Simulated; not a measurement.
System: BiO, space group P4/nmm, 4 atoms in the cell.

```cif
data_structure
_symmetry_space_group_name_H-M 'P4/nmm:1'
_symmetry_Int_Tables_number 129
_cell_length_a 4.1571
_cell_length_b 4.1571
_cell_length_c 4.7579
_cell_angle_alpha 90.000
_cell_angle_beta 90.000
_cell_angle_gamma 90.000
_cell_volume 82.22
loop_
_atom_site_label
_atom_site_type_symbol
_atom_site_symmetry_multiplicity
_atom_site_Wyckoff_symbol
_atom_site_fract_x
_atom_site_fract_y
_atom_site_fract_z
_atom_site_occupancy
Bi1 Bi 2 c 0.50000 0.00000 0.75604 1
O1 O 2 a 0.00000 0.00000 0.00000 1
```

Computed with an electronic-structure code: DFT PBE, scalar-relativistic, plane waves, PAW, no spin polarisation, 12×12×10 k mesh, 420 eV cutoff.

What does the calculation give for the electronic structure? The path is Γ–X–M–Γ–Z–R–A–Z|X–R|M–A.

A metal: 2 bands cross the Fermi level along this path. Bands cross the Fermi level on Γ–X, X–M, M–Γ, Z–R, A–Z and M–A, and not on Γ–Z, R–A and X–R. At R the nearest levels lie 3.42 eV below and 0.27 eV above the Fermi level. The density of states at the Fermi level is about 2.9 per eV and cell (mean within 0.25 eV), or 0.73 per atom.

The structure is an invented one, so it need not be a known or stable phase. Spin-orbit coupling is left out, which matters for Bi.

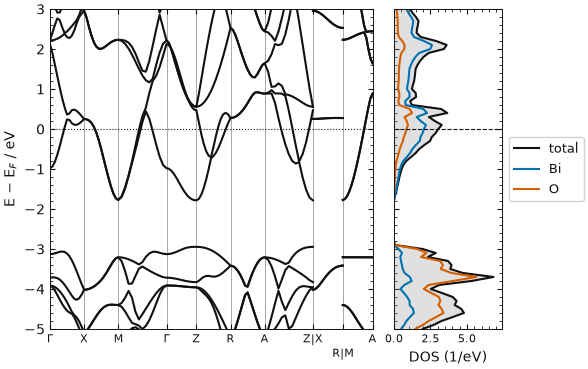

Band structure and density of states. Energies are counted from the Fermi level. The partial curves are projected on Löwdin-orthogonalised atomic shells.

The PBE single point behind this (4 atoms in its input) took 77 s of wall time on one thread of Arm Neoverse V2, with a peak memory of 0.66 GiB. Command: `dft run input.yaml --threads 1 --pin off --max-ram 2048MiB --backend cpu --events-out ev --progress --plain --runs-dir out`. The host was shared with other jobs. The program was a development build.
